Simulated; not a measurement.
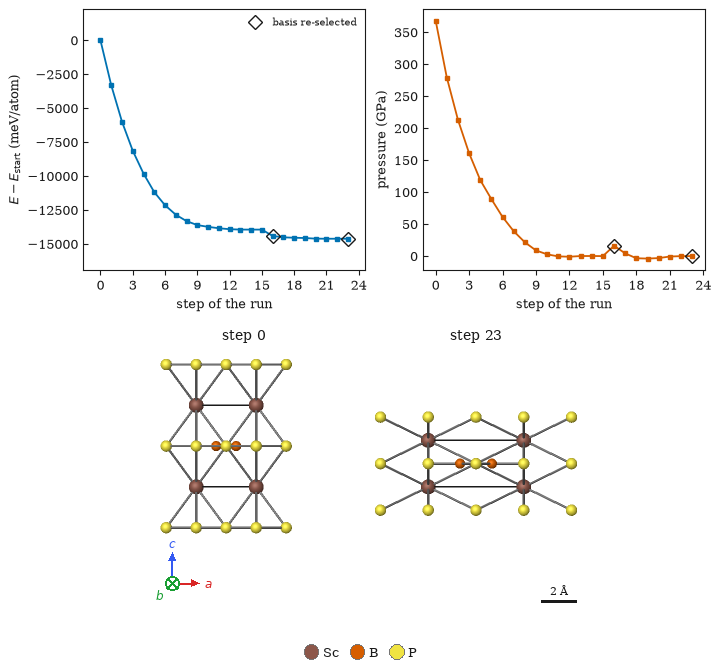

First and last geometry of a relaxation of crystalline ScB$_{2}$P$_{3}$ (a generated structure, set up in P6/mmm) (coarse preliminary run), with the history of the run. Style: ball-and-stick. Shown: the cell of the calculation, along the b axis.

Level of theory: DFT PBE, scalar-relativistic, plane waves, PAW. (plane-wave cutoff 420 eV; k-point mesh 6 × 6 × 4; occupations gaussian; smearing width 0.1 eV; no spin polarisation; cell and atoms relaxed; force threshold 0.04 eV/Å; at most 70 steps)

> Did the run converge, and what did it change?

It converged. The energy falls by 14605 meV per atom in 21 accepted moves (23 points after the start). All forces vanish by symmetry, so only the cell relaxes. Pressure: 368.44 GPa at the start and 0.26 GPa at the end. At 2 points the geometry stayed and the basis and grid were re-selected for the new cell (energy shift of 467 meV per atom at most each time). The atoms keep their places relative to the cell (all moves are under 0.005 Å). The volume changes by +44.7 %, with a = b 4.020 → 6.403 Å (+59.3 %), c 4.738 → 2.702 Å (−43.0 %). Some distances before and after: P–P 4.738 → 2.702 Å, Sc–Sc 4.738 → 2.702 Å, B–B 2.321 → 3.697 Å, P–P 2.010 → 3.202 Å. Near contacts open: P–P (2.01 → 3.20 Å). The space group stays P6/mmm (No. 191).

```json
{"step": "0", "E − E(0), meV/atom": "0.00", "pressure, GPa": "368.44", "volume, Å³/atom": "11.051", "note": ""}
{"step": "1", "E − E(0), meV/atom": "-3300.93", "pressure, GPa": "279.49", "volume, Å³/atom": "12.164", "note": ""}
{"step": "2", "E − E(0), meV/atom": "-5988.13", "pressure, GPa": "213.35", "volume, Å³/atom": "13.328", "note": ""}
{"step": "3", "E − E(0), meV/atom": "-8123.99", "pressure, GPa": "161.07", "volume, Å³/atom": "14.501", "note": ""}
{"step": "4", "E − E(0), meV/atom": "-9805.71", "pressure, GPa": "119.09", "volume, Å³/atom": "15.690", "note": ""}
{"step": "5", "E − E(0), meV/atom": "-11173.47", "pressure, GPa": "89.29", "volume, Å³/atom": "16.256", "note": ""}
{"step": "6", "E − E(0), meV/atom": "-12136.80", "pressure, GPa": "61.45", "volume, Å³/atom": "17.365", "note": ""}
{"step": "7", "E − E(0), meV/atom": "-12835.49", "pressure, GPa": "39.15", "volume, Å³/atom": "18.424", "note": ""}
{"step": "8", "E − E(0), meV/atom": "-13305.88", "pressure, GPa": "21.83", "volume, Å³/atom": "19.227", "note": ""}
{"step": "9", "E − E(0), meV/atom": "-13597.96", "pressure, GPa": "9.09", "volume, Å³/atom": "19.357", "note": ""}
{"step": "10", "E − E(0), meV/atom": "-13728.05", "pressure, GPa": "2.98", "volume, Å³/atom": "18.882", "note": ""}
{"step": "11", "E − E(0), meV/atom": "-13831.11", "pressure, GPa": "-0.22", "volume, Å³/atom": "18.059", "note": ""}
{"step": "12", "E − E(0), meV/atom": "-13901.19", "pressure, GPa": "-0.74", "volume, Å³/atom": "17.052", "note": ""}
{"step": "13", "E − E(0), meV/atom": "-13929.71", "pressure, GPa": "0.33", "volume, Å³/atom": "15.983", "note": ""}
{"step": "14", "E − E(0), meV/atom": "-13931.09", "pressure, GPa": "0.40", "volume, Å³/atom": "15.754", "note": ""}
{"step": "15", "E − E(0), meV/atom": "-13931.11", "pressure, GPa": "0.23", "volume, Å³/atom": "15.812", "note": ""}
{"step": "16", "E − E(0), meV/atom": "-14398.01", "pressure, GPa": "16.46", "volume, Å³/atom": "15.812", "note": "same geometry, new basis"}
{"step": "17", "E − E(0), meV/atom": "-14500.80", "pressure, GPa": "4.48", "volume, Å³/atom": "17.220", "note": ""}
{"step": "18", "E − E(0), meV/atom": "-14530.56", "pressure, GPa": "-3.15", "volume, Å³/atom": "17.755", "note": ""}
{"step": "19", "E − E(0), meV/atom": "-14550.87", "pressure, GPa": "-3.63", "volume, Å³/atom": "17.462", "note": ""}
{"step": "20", "E − E(0), meV/atom": "-14597.17", "pressure, GPa": "-2.89", "volume, Å³/atom": "16.413", "note": ""}
{"step": "21", "E − E(0), meV/atom": "-14603.19", "pressure, GPa": "-0.43", "volume, Å³/atom": "16.119", "note": ""}
{"step": "22", "E − E(0), meV/atom": "-14603.36", "pressure, GPa": "0.16", "volume, Å³/atom": "15.991", "note": ""}
{"step": "23", "E − E(0), meV/atom": "-14604.65", "pressure, GPa": "0.26", "volume, Å³/atom": "15.991", "note": "same geometry, new basis"}
```

The PBE cell relaxation behind this (6 atoms in its input) needed 2.8 min on one thread of Intel Xeon at 2.5 GHz (Skylake/Cascade Lake), with a peak memory of 0.41 GiB. The command was `dft run input.yaml --threads 1 --pin off --max-ram 2560MiB --backend cpu --events-out ev --progress --plain --runs-dir out`. The host was shared, so the time is rough. The program was a development build.
